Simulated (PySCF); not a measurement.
The calculation's input:

```
{"job": {"kind": "nmr", "xc": "PBE0", "basis": "pcSseg-1"}, "charge": 0, "multiplicity": 1}
B      0.671143     1.673543     1.338485
H      1.334034     1.887297     2.326543
H      0.071670     2.551515     0.748091
O      0.615886     0.409589     0.903972
C     -0.136167     0.007741    -0.237364
C     -1.270836    -0.886548     0.222515
C      0.802320    -0.681300    -1.207866
H     -0.555090     0.914952    -0.711098
H     -0.873822    -1.773233     0.740138
H     -1.869762    -1.223155    -0.636620
H     -1.933871    -0.350651     0.917544
H      1.613867    -0.004497    -1.512471
H      1.252224    -1.569467    -0.738939
H      0.258984    -0.999607    -2.109709
```

Command:

```sh
OMP_NUM_THREADS=1 python probes_run.py task.json out
```

Geometry: PBE0-D3(BJ)/def2-SVP.

Method: PySCF 2.14.0, PBE0/pcSseg-1, SCF density, gas phase, non-relativistic.

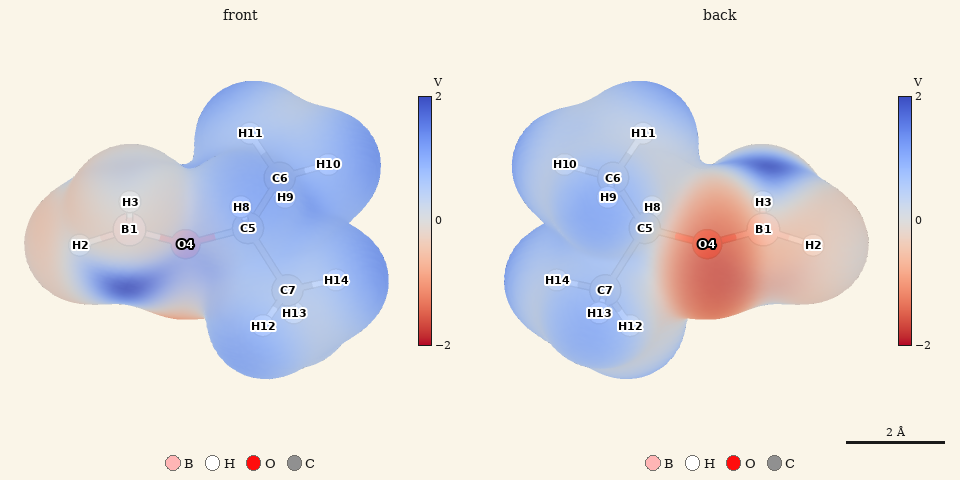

C3H9BO (SMILES [H]B([H])OC(C)C). The molecular electrostatic potential painted on the density surface at 0.004 e/bohr³, seen from the front and from behind; red is negative and blue positive.

### Describe the electrostatic potential map.

The most negative region (about −1.5 V, or −35 kcal/mol for a unit charge) lies over O4, the most positive (about +1.7 V, or +39 kcal/mol for a unit charge) over B1. O4 is a likely acceptor of a hydrogen bond.

### What dipole moment does the calculation give?

Its dipole moment is 1.90 D.

Cost: the PBE0/pcSseg-1 NMR shielding run behind this (14 atoms in its input) took 14 s of wall time on one thread of Arm Neoverse V1, with a peak memory of 0.74 GiB. The host was shared with other jobs, which can slow a run.
